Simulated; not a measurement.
```yaml
atoms:
  - { symbol: C, position_ang: [-0.5287, 0.6805, -0.5983] }
  - { symbol: Al, position_ang: [1.0724, 0.5393, 0.3459] }
  - { symbol: Al, position_ang: [0.3806, -1.8584, 0.3298] }
  - { symbol: S, position_ang: [-1.3574, -0.8371, -0.9278] }
  - { symbol: H, position_ang: [-1.0223, 1.5098, -1.1029] }
  - { symbol: H, position_ang: [-2.3910, -0.9566, -0.0343] }
  - { symbol: H, position_ang: [2.2202, 1.5546, 0.7492] }
  - { symbol: H, position_ang: [0.1859, -3.4367, 0.4907] }
```

Geometry: PBE0-D4/def2-TZVP.

These are results of RKS PBE0-D4/def2-TZVPP, not measurements.

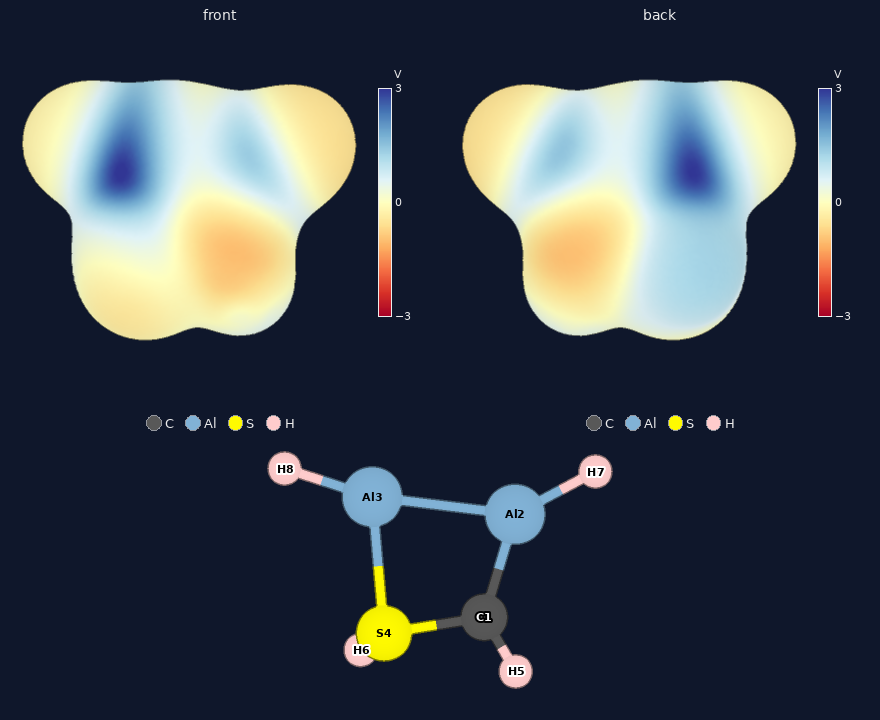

CH₄Al₂S. The electrostatic potential painted on the density surface at 0.002 e/bohr³, seen from the front and from behind; the colour scale runs from red (negative) to blue (positive). The bare structure is drawn below in the same view.

> Where is the surface potential most negative and most positive?

The most negative region (about −1.0 V) lies over the π face of C1, the most positive (about +2.9 V) over Al3.

Run time: the PBE0-D4/def2-TZVPP run behind this (8 atoms in its input) took 4.6 s on 2 threads of Intel Xeon Platinum 8259CL. Command: `dft run in.yaml --threads 2 --pin off --events-out ev --progress --plain --max-ram 4352MiB`. The host was shared, so the time is rough. The program was a development build.
